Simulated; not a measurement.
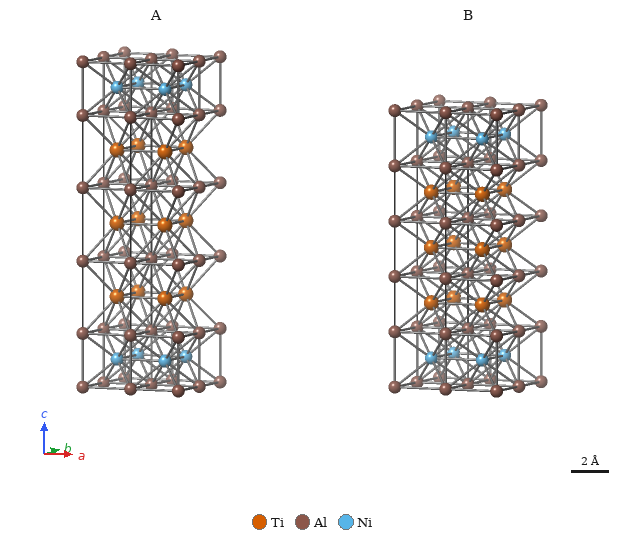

Two geometries of crystalline Ti3Al5Ni2 (a generated structure, set up in P4/mmm) (coarse preliminary run), drawn at one scale. One is the start of a relaxation, the other its converged end. A ball-and-stick model of the cell of the calculation, repeated 2 × 2 × 1 with one cell outlined, seen from a free direction.

Method: DFT PBE, scalar-relativistic, plane waves, PAW. Set-up: plane-wave cutoff 420 eV; k-point mesh 6 × 6 × 1; occupations gaussian; smearing width 0.1 eV; collinear spin; cell and atoms relaxed; force threshold 0.04 eV/Å; at most 70 steps.

### Which of the two is the end point?

Structure A is the relaxed one. The largest moves relative to the cell, 0.63 Å, are those of Al atoms. Largest moves by element: Al 0.63 Å, Ti 0.46 Å, Ni 0.32 Å. The volume changes by +3.6 %, with a = b 3.044 → 2.856 Å (−6.2 %), c 15.219 → 17.905 Å (+17.6 %). Among the contacts that change: Ti–Ti 3.044 → 4.036 Å, Al–Ti 2.636 → 2.855 Å, Al–Al 3.044 → 2.856 Å, Ni–Ni 3.044 → 2.856 Å. The space group stays P4/mmm (No. 123). The energy falls by 217 meV per atom in 7 accepted moves (10 points after the start). Largest force component: 1.9 eV/Å at the start, 0.0035 eV/Å at the end. Pressure: 5.57 GPa at the start and −0.08 GPa at the end. The line search rejected the trial step at point 5 of the run. The SCF was repeated twice at an unchanged geometry on a basis and grid sized afresh for the cell, which shifted the energy by 4.4 meV per atom at most. The program noted that the starting moments weren't kept.

The PBE cell relaxation behind this (10 atoms in its input) took 2.8 min of wall time on one thread of Arm Neoverse V2, with a peak memory of 0.53 GiB. Launch command: `dft run input.yaml --threads 1 --pin off --max-ram 2560MiB --backend cpu --events-out ev --progress --plain --runs-dir out`. The host was shared with other jobs. The program was a development build.
